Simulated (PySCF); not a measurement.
# C₂H₈GeO: NMR shifts, electronic excitations and K edges in gas and solvents

Aim: compute the NMR shifts, electronic excitations and K edges of C₂H₈GeO (`CC[O][GeH3]`), and see what a dielectric continuum does where one was used.

Computed with PySCF 2.14.0, with density-fitted response routines of our own, on a single molecule, in the gas phase or a continuum. Atoms count from 0, in the outputs and in this text.

## Step 1: The starting structure

12 atoms, charge 0, multiplicity 1; geometry from: GFN2-xTB. The atoms were then displaced at random by about 0.01 Å, so the start is not that level's minimum.

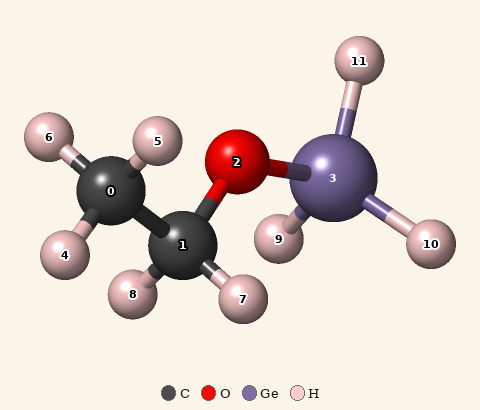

The starting geometry (carbon dark grey, oxygen red, germanium purple, hydrogen pink), atoms numbered.

## Step 2: Relaxing the molecule at PBE0-D3(BJ)/def2-SVP

What the job is given:

```
{"job": {"xc": "PBE0", "basis": "def2-SVP", "d3": "d3bj", "grid": 1, "shake": 0.01, "kind": "geom"}, "charge": 0, "multiplicity": 1}
C     -1.697880     0.687160     0.590760
C     -0.697530     0.025960    -0.306030
O      0.535260     0.031890     0.354290
Ge     2.086600    -0.623140    -0.233940
H     -2.691630     0.717060     0.087070
H     -1.801750     0.185690     1.528690
H     -1.397600     1.731750     0.791560
H     -0.989930    -0.994270    -0.521100
H     -0.613880     0.568350    -1.240990
H      2.450370     0.054960    -1.500800
H      1.900320    -2.104960    -0.475880
H      2.957340    -0.308750     0.917360
```

Launch:

```console
$ OMP_NUM_THREADS=1 python probes_run.py task.json out
```

One launch serves the whole session: the jobs run in the order shown.

What it wrote:

```text
step   0  E = -2232.42987005  max force = 0.027046
step   1  E = -2232.43569950  max force = 0.006629
step   2  E = -2232.43616173  max force = 0.001875
step   3  E = -2232.43618555  max force = 0.000740
step   4  E = -2232.43619855  max force = 0.000362
optimisation converged
```

It took 64 s on 1 thread of Intel Xeon at 2.50GHz, shared host; peak memory 0.49 GiB.

The steps of the relaxation:

```csv
step,energy from step 0 (eV),largest force component (eV/Å)
0,0.0000,1.3908
1,-0.1586,0.3409
2,-0.1712,0.0964
3,-0.1719,0.0381
4,-0.1722,0.0186
```

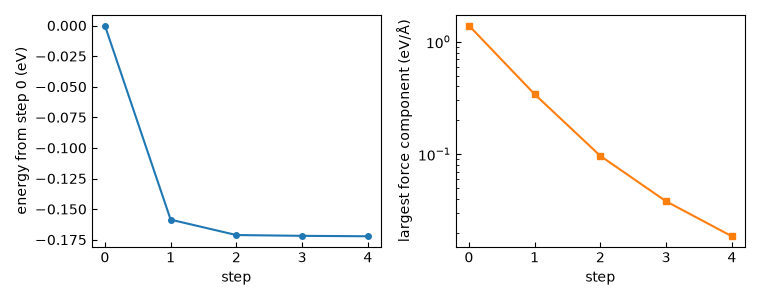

Energy and force, step by step.

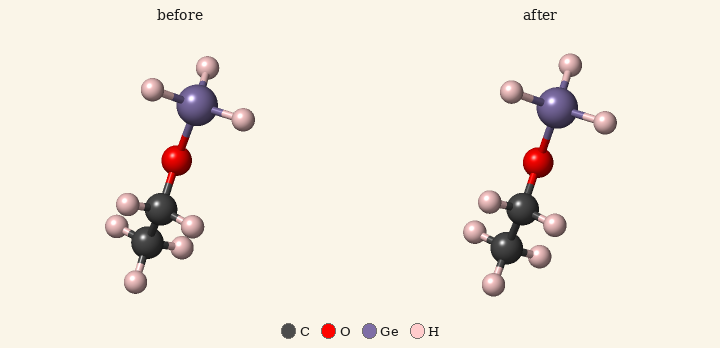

Before and after, at one scale.

Close pairs (by a distance rule), those that changed most:

```
   bond  before (Å)  after (Å)  change (Å)
 Ge3–H9       1.482      1.543      +0.060
Ge3–H11       1.477      1.532      +0.055
  C0–H5       1.069      1.100      +0.031
Ge3–H10       1.513      1.544      +0.031
  C1–H7       1.083      1.110      +0.027
  C1–H8       1.084      1.110      +0.025
  C0–H4       1.115      1.101      -0.014
  C0–C1       1.497      1.511      +0.014
```

The next job starts from the end point, and lists it.

| at the end point | value |
| --- | --- |
| rotational constants (GHz, main isotopes) | 24.044, 1.777, 1.727 |
| dipole moment (D) | 1.09 |

## Step 3: Shielding tensors: PBE0/pcSseg-1 in acetonitrile

What the job is given:

```
{"job": {"kind": "nmr", "xc": "PBE0", "basis": "pcSseg-1", "solvent": "acetonitrile", "pop": true}, "charge": 0, "multiplicity": 1}
C     -1.651619     0.426163     0.558346
C     -0.505519    -0.190629    -0.209390
O      0.665579    -0.094989     0.561880
Ge     2.190020    -0.786178    -0.049883
H     -2.592302     0.348753    -0.007797
H     -1.779178    -0.085168     1.523726
H     -1.450011     1.488692     0.760052
H     -0.740292    -1.249026    -0.446349
H     -0.381763     0.328480    -1.182247
H      2.571598    -0.087935    -1.371590
H      1.995959    -2.298617    -0.292284
H      3.215694    -0.513250     1.054967
```

Level: GIAO PBE0/pcSseg-1 NMR shielding, non-relativistic, IEF-PCM acetonitrile.

What it wrote:

```text
coarse grid: 42736 points
cycle   1  E = -2232.4489700913  dE = -4.837e-01  |g| = 1.079e+00  |ddm| = 2.973e+00
cycle   2  E = -2232.2446166332  dE =  2.044e-01  |g| = 1.475e+00  |ddm| = 1.571e+00
cycle   3  E = -2232.5622862134  dE = -3.177e-01  |g| = 2.495e-01  |ddm| = 1.191e+00
cycle   4  E = -2232.5725462431  dE = -1.026e-02  |g| = 6.311e-02  |ddm| = 1.780e-01
cycle   5  E = -2232.5729883286  dE = -4.421e-04  |g| = 8.191e-03  |ddm| = 4.273e-02
cycle   6  E = -2232.5729985163  dE = -1.019e-05  |g| = 2.679e-03  |ddm| = 7.370e-03
cycle   7  E = -2232.5730001104  dE = -1.594e-06  |g| = 4.840e-04  |ddm| = 2.069e-03
final grid: 89640 points
cycle   8  E = -2232.5730855943  dE = -1.493e-08  |g| = 5.201e-04  |ddm| = 1.188e-03
cycle   9  E = -2232.5730855716  dE =  2.274e-08  |g| = 6.183e-04  |ddm| = 8.522e-04
cycle  10  E = -2232.5730856563  dE = -8.477e-08  |g| = 7.207e-05  |ddm| = 4.718e-04
cycle  11  E = -2232.5730856572  dE = -8.672e-10  |g| = 9.686e-06  |ddm| = 4.672e-05
converged SCF energy = -2232.5730856572

GIAO shielding tensors (ppm)
atom      isotropic    diamagn.    paramagn.     s11        s22        s33       span
  0 C      164.316     247.389     -83.073    146.120    162.338    184.489     38.369
  1 C      118.970     245.207    -126.237     88.574    101.046    167.290     78.716
  2 O      319.177     403.469     -84.292    304.394    312.172    340.964     36.570
  3 Ge    1403.123    2755.822   -1352.699   1274.418   1295.069   1639.881    365.462
  4 H       30.119      28.261       1.858     26.240     27.129     36.987     10.747
  5 H       29.985      29.302       0.683     26.385     28.337     35.231      8.846
  6 H       29.941      29.573       0.368     26.349     28.200     35.274      8.925
  7 H       27.595      30.844      -3.248     22.310     27.887     32.589     10.279
  8 H       27.556      31.137      -3.582     22.344     27.745     32.578     10.234
  9 H       26.280      28.061      -1.781     20.201     22.125     36.513     16.312
 10 H       26.280      27.926      -1.646     20.232     22.165     36.444     16.213
 11 H       26.338      27.770      -1.432     19.973     22.089     36.953     16.980
```

Run time: 35 s. Hardware: 1 thread of Intel Xeon at 2.50GHz, shared host; peak memory 0.76 GiB.

The references, computed at this level on geometries of the same kind, shield at (ppm): ¹H TMS 31.24, ¹³C TMS 185.5, ¹⁷O H2O 343.0, ⁷³Ge GeMe4 1329. Their shielding less the atom's gives the shift. The references are single molecules in the same continuum, so shifts against H2O, NH3, PH3, H3PO4 or CFCl3 are not on the usual liquid scales and can be off by tens of ppm. Atoms listed in one row are averaged.

```
       atoms                          environment  σ (ppm)  δ (ppm)
          C1                  sp3 CH2 bonded to O    119.0     66.5
          C0                        methyl carbon    164.3     21.2
H9, H10, H11  hydrogen on a germanium bonded to O    26.30     4.94
      H7, H8   hydrogen on an sp3 CH2 bonded to O    27.58     3.66
  H4, H5, H6          hydrogen on a methyl carbon    30.01     1.23
          O2               oxygen bonded to C, Ge    319.2     23.8
         Ge3           germanium bonded to O, 3 H     1403      -74
```

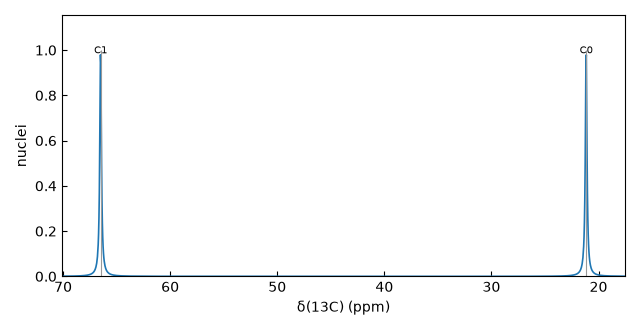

¹³C lines at the computed shifts, without couplings. Lines are broadened to a width of 0.18 ppm (Lorentzian).

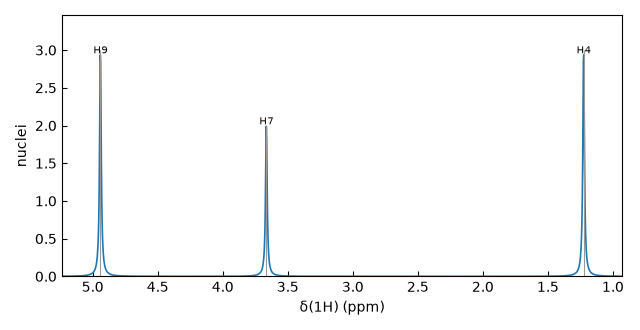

¹H lines at the computed shifts, without couplings. Lines are broadened to a width of 0.01 ppm (Lorentzian).

The run also stored atomic charges by several schemes (e):

```csv
atoms,Mulliken,IAO,Hirshfeld,ESP fit
C0,-0.30,-0.42,-0.12,-0.47
C1,0.02,-0.04,0.00,0.46
O2,-0.74,-0.63,-0.26,-0.52
Ge3,0.49,0.71,0.39,0.39
```

ESP fit charges:

```csv
atom,value (e)
C0,-0.47
C1,0.46
O2,-0.52
Ge3,0.39
H4,0.12
H5,0.12
H6,0.12
H7,-0.02
H8,-0.03
H9,-0.06
H10,-0.06
H11,-0.03
```

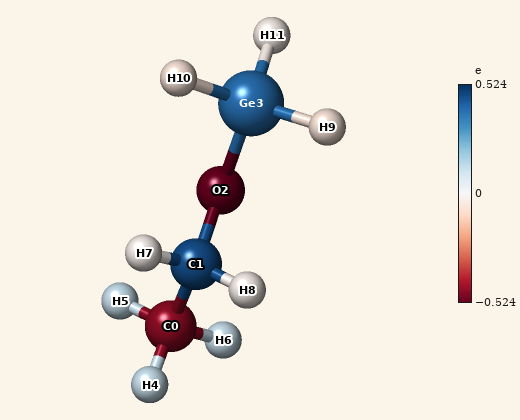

ESP fit charges, as colours on the atoms.

Mayer bond orders: C0–C1 1.07, C1–O2 0.89, O2–Ge3 0.81.

## Step 4: NMR shieldings: PBE0/pcSseg-1 in benzene

Settings changed since step 3:

```diff
@@ -1,2 +1,2 @@
-{"job": {"kind": "nmr", "xc": "PBE0", "basis": "pcSseg-1", "solvent": "acetonitrile", "pop": true}, "charge": 0, "multiplicity": 1}
+{"job": {"kind": "nmr", "xc": "PBE0", "basis": "pcSseg-1", "solvent": "benzene", "pop": false}, "charge": 0, "multiplicity": 1}
 C     -1.651619     0.426163     0.558346
```

Method: GIAO PBE0/pcSseg-1 NMR shielding, non-relativistic, IEF-PCM benzene.

What it wrote:

```text
coarse grid: 42736 points
cycle   1  E = -2232.4433691695  dE = -4.783e-01  |g| = 1.085e+00  |ddm| = 2.973e+00
cycle   2  E = -2232.2057866222  dE =  2.376e-01  |g| = 1.531e+00  |ddm| = 1.681e+00
cycle   3  E = -2232.5581540807  dE = -3.524e-01  |g| = 2.704e-01  |ddm| = 1.307e+00
cycle   4  E = -2232.5703873779  dE = -1.223e-02  |g| = 6.610e-02  |ddm| = 1.981e-01
cycle   5  E = -2232.5708692231  dE = -4.818e-04  |g| = 9.402e-03  |ddm| = 4.650e-02
cycle   6  E = -2232.5708830961  dE = -1.387e-05  |g| = 3.141e-03  |ddm| = 8.778e-03
cycle   7  E = -2232.5708852760  dE = -2.180e-06  |g| = 5.502e-04  |ddm| = 2.403e-03
final grid: 89640 points
cycle   8  E = -2232.5709705516  dE = -9.385e-09  |g| = 6.090e-04  |ddm| = 1.328e-03
cycle   9  E = -2232.5709705123  dE =  3.930e-08  |g| = 7.531e-04  |ddm| = 1.062e-03
cycle  10  E = -2232.5709706352  dE = -1.229e-07  |g| = 9.905e-05  |ddm| = 6.007e-04
cycle  11  E = -2232.5709706369  dE = -1.678e-09  |g| = 1.167e-05  |ddm| = 6.411e-05
cycle  12  E = -2232.5709706369  dE = -2.092e-11  |g| = 1.427e-06  |ddm| = 1.108e-05
converged SCF energy = -2232.5709706369

GIAO shielding tensors (ppm)
atom      isotropic    diamagn.    paramagn.     s11        s22        s33       span
  0 C      164.067     246.995     -82.928    146.012    162.175    184.014     38.003
  1 C      118.841     245.111    -126.271     88.718    101.093    166.711     77.994
  2 O      316.155     402.702     -86.547    299.502    310.507    338.456     38.954
  3 Ge    1405.225    2755.870   -1350.645   1277.532   1295.451   1642.692    365.160
  4 H       30.264      28.355       1.909     26.418     27.321     37.052     10.634
  5 H       29.910      29.185       0.725     26.293     28.284     35.153      8.860
  6 H       29.872      29.456       0.415     26.264     28.150     35.201      8.937
  7 H       27.673      30.908      -3.235     22.403     27.976     32.642     10.239
  8 H       27.628      31.204      -3.576     22.431     27.830     32.621     10.190
  9 H       26.322      28.136      -1.814     20.262     22.158     36.547     16.285
 10 H       26.324      28.001      -1.677     20.294     22.199     36.479     16.184
 11 H       26.354      27.814      -1.460     19.997     22.091     36.974     16.977
```

Run time: 33 s. Hardware: 1 thread of Intel Xeon at 2.50GHz, shared host; peak memory 0.77 GiB.

Key values: δ C1 66.0, C0 20.8, O2 22.6, Ge3 -75, H9 4.92, H7 3.60 ppm (means over like atoms).

## Step 5: Excited states and response: PBE0/def2-SVPD

Settings changed since step 4:

```diff
@@ -1,2 +1,2 @@
-{"job": {"kind": "nmr", "xc": "PBE0", "basis": "pcSseg-1", "solvent": "benzene", "pop": false}, "charge": 0, "multiplicity": 1}
+{"job": {"kind": "uv", "xc": "PBE0", "basis": "def2-SVPD", "dynamic": true, "nstates": 6, "ntriplets": 0}, "charge": 0, "multiplicity": 1}
 C     -1.651619     0.426163     0.558346
```

With the program's defaults for keys left out, this is: TDDFT PBE0/def2-SVPD, vertical, gas phase, core orbitals frozen in the response.

What it wrote:

```text
coarse grid: 42736 points
cycle   1  E = -2232.3417410650  dE = -4.378e-01  |g| = 7.490e-01  |ddm| = 3.909e+00
cycle   2  E = -2232.0916281728  dE =  2.501e-01  |g| = 1.347e+00  |ddm| = 1.996e+00
cycle   3  E = -2232.4382695463  dE = -3.466e-01  |g| = 1.473e-01  |ddm| = 1.417e+00
cycle   4  E = -2232.4418782397  dE = -3.609e-03  |g| = 4.185e-02  |ddm| = 1.708e-01
cycle   5  E = -2232.4421502874  dE = -2.720e-04  |g| = 5.073e-03  |ddm| = 4.347e-02
cycle   6  E = -2232.4421555786  dE = -5.291e-06  |g| = 1.836e-03  |ddm| = 8.402e-03
final grid: 89640 points
cycle   7  E = -2232.4422240262  dE =  2.599e-07  |g| = 2.145e-03  |ddm| = 6.167e-03
cycle   8  E = -2232.4422235388  dE =  4.874e-07  |g| = 2.585e-03  |ddm| = 4.587e-03
cycle   9  E = -2232.4422251371  dE = -1.598e-06  |g| = 1.327e-04  |ddm| = 2.508e-03
cycle  10  E = -2232.4422251404  dE = -3.264e-09  |g| = 2.210e-05  |ddm| = 1.301e-04
cycle  11  E = -2232.4422251405  dE = -9.140e-11  |g| = 4.629e-06  |ddm| = 2.559e-05
converged SCF energy = -2232.4422251405

Static polarisability (au): isotropic 62.262, principal 56.300 57.845 72.641

Singlet excitations
state   eV       nm        f      main configurations
  1   6.3882    194.1   0.00004   H->L 0.97
  2   6.9983    177.2   0.03229   H->L+1 0.98
  3   7.3976    167.6   0.04690   H-1->L 0.96
  4   7.6800    161.4   0.00020   H->L+2 0.65, H->L+3 0.33
  5   7.8508    157.9   0.00019   H->L+3 0.65, H->L+2 0.32
  6   7.9210    156.5   0.02073   H-1->L+1 0.75, H->L+4 0.23
```

Run time: 63 s. Hardware: 1 thread of Intel Xeon at 2.50GHz, shared host; peak memory 0.75 GiB.

The orbitals next to the gap, with their largest atomic shares:

```csv
orbital,eV,atoms
HOMO−3,-9.71,"Ge3 36 %, H11 31 %, H9 8 %"
HOMO−2,-9.61,"Ge3 26 %, H10 17 %, H9 14 %"
HOMO−1,-8.58,"O2 52 %, C1 13 %, C0 10 %"
HOMO,-7.71,"O2 56 %, C1 14 %, Ge3 7 %"
LUMO,0.14,"Ge3 40 %, O2 11 %, H9 11 %"
LUMO+1,0.40,"Ge3 52 %, H11 13 %, H10 13 %"
LUMO+2,1.19,"C0 25 %, Ge3 14 %, H4 12 %"
```

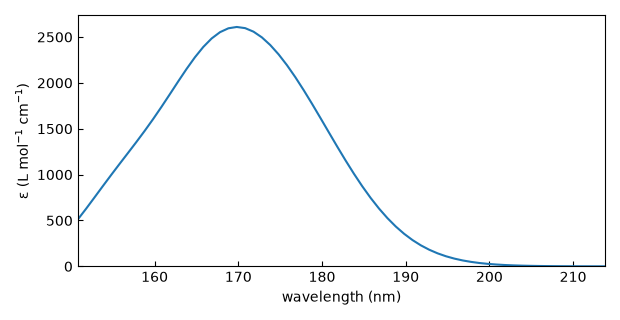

Absorption spectrum: each of the 6 states is a Gaussian band of 0.4 eV half-width at 1/e. Beyond the last state computed it falls off for lack of states.

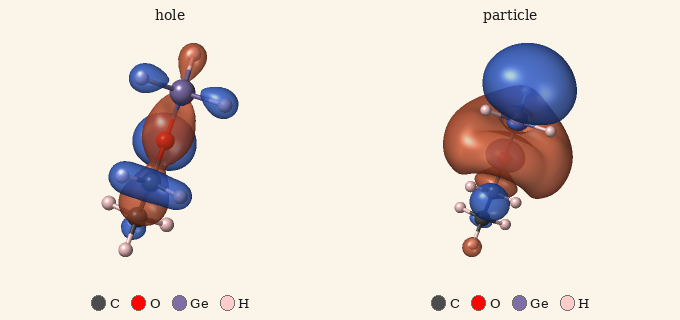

Leading natural transition orbitals of singlet state 3: the electron leaves the hole (left) for the particle orbital (right).

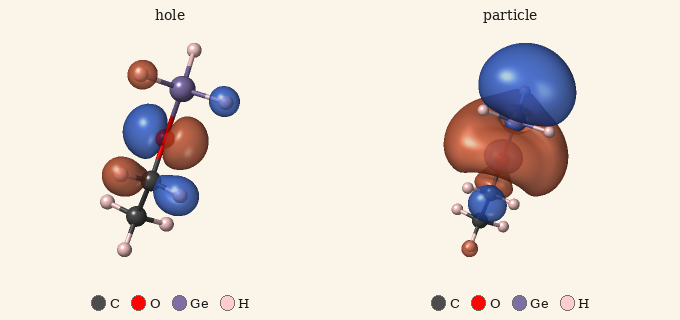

Leading natural transition orbitals of singlet state 1: the electron leaves the hole (left) for the particle orbital (right).

Further results of this job:

```csv
property,computed
dipole moment (D),1.08
polarisability (Å³),9.23
HOMO–LUMO gap (eV),7.85
−ε(HOMO) (eV),7.71
C6 with itself (au),1509
```

The fields below are evaluated on a grid from the run's orbitals.

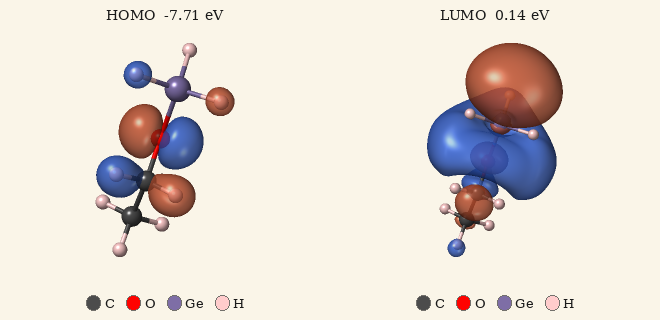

PBE0/def2-SVPD orbitals near the gap, drawn at the value that encloses 70 % of each; the two colours are the two signs.

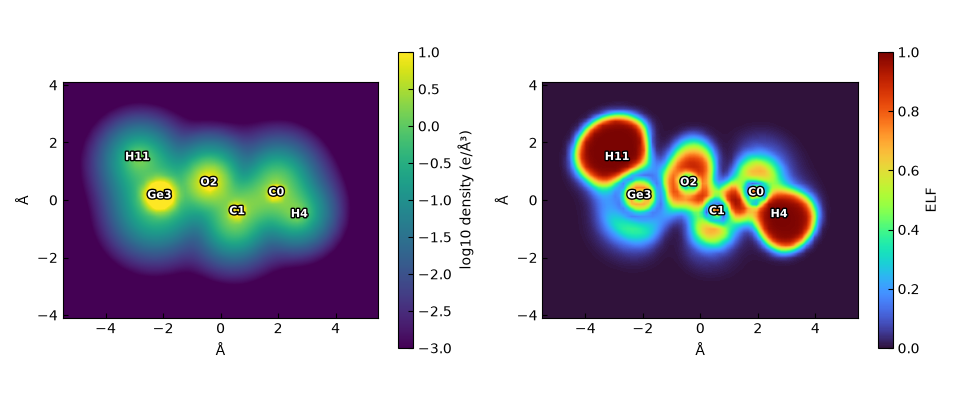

Density (left) and ELF (right) in a plane through or near 6 of the atoms.

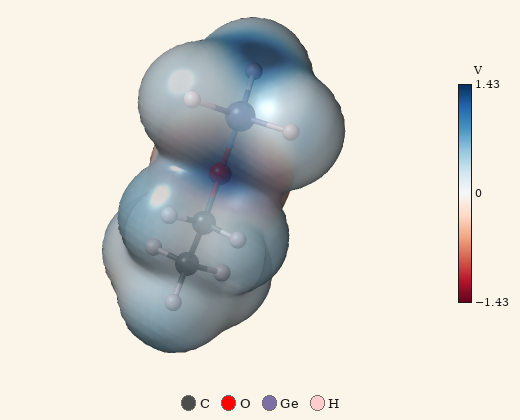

Electrostatic potential on the surface of density 0.002 e/bohr³; red is low, blue high. It runs from -1.43 V near O2 to 1.18 V near H9.

(Part 1 of 2 ends here.)
